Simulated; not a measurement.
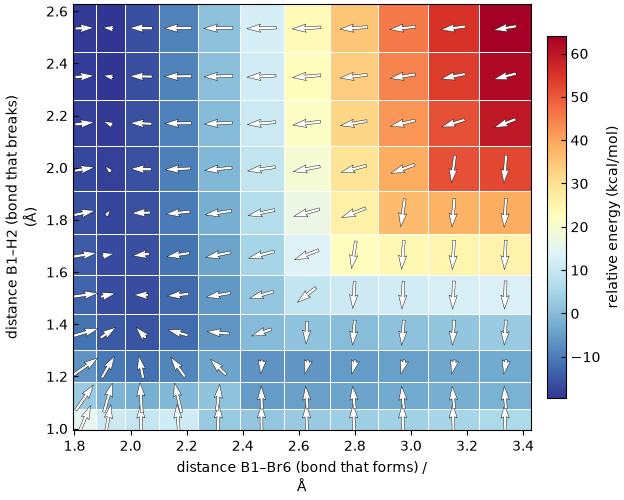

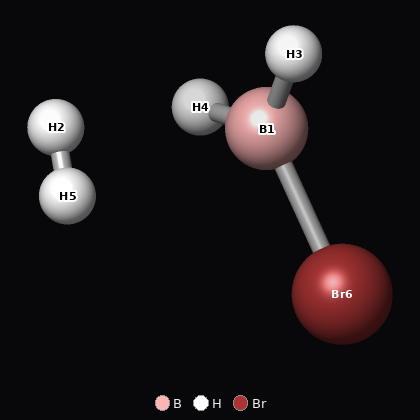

Energy landscape of the reacting system BBrH₄ (fragments BH₃ + BrH where the first distance is long, BBrH₂ + H₂ where the second is long). The first coordinate is: distance B1–Br6 (bond that forms); the second: distance B1–H2 (bond that breaks). Relaxed at each point: all other coordinates. The grid has 11 × 11 points. Points are written as (first, second). Energies: kcal/mol, counted from a guessed transition structure relaxed with its forming and breaking bonds held. Energies and slopes of some neighbouring points disagree (a jump in structure or state, or too coarse a mesh). The reference is spin-restricted, so regions where a bond is pulled apart into radicals lie too high. Theory: RKS PBE0-D4/def2-TZVP.

In the figure: one coloured cell a grid point, arrows along the force (downhill), their lengths compressed. The second picture is the structure at the lowest point.

**Summarise what can be read from the map.**

The lowest grid point is at (1.920 Å, 2.535 Å), −19.6 kcal/mol from a guessed transition structure relaxed with its forming and breaking bonds held. It lies in a valley that leaves the map towards separated partners. Some other grid points that lie below all their computed neighbours, which need not make them true minima: (2.467 Å, 1.236 Å) (12.8 kcal/mol higher). The highest grid point, (3.336 Å, 2.535 Å), lies 83.7 kcal/mol above the lowest.

The input of one point:

```yaml
crystal:
  periodic: [false, false, false]
  atoms:
    - { symbol: B, position_ang: [0.855567, -0.031909, 0.099706] }
    - { symbol: H, position_ang: [-1.452242, 0.182107, -0.927154] }
    - { symbol: H, position_ang: [0.862701, 1.093543, -0.282538] }
    - { symbol: H, position_ang: [0.826409, -0.96905, -0.630856] }
    - { symbol: H, position_ang: [-1.726929, 0.070914, -0.240089] }
    - { symbol: Br, position_ang: [0.634393, -0.345707, 1.980932] }
basis:
  gaussian: { orbitals: def2-TZVP }
hamiltonian:
  xc: pbe0
  dispersion: d4
output:
  forces: true
relax:
  f_tol: 0.02
  max_steps: 50
  escape_saddle: false
  constraints: [{ distance: [0, 5] }, { distance: [0, 1] }]
scf:
  lower_state_search: "off"
```

Each point was launched as `dft run input.yaml --threads 1 --pin off --max-ram 2560MiB --backend cpu --events-out ev --progress --plain --runs-dir out`. Time for the 121 points that were run: 20 min on 1 thread of Arm Neoverse V2, on a shared host.
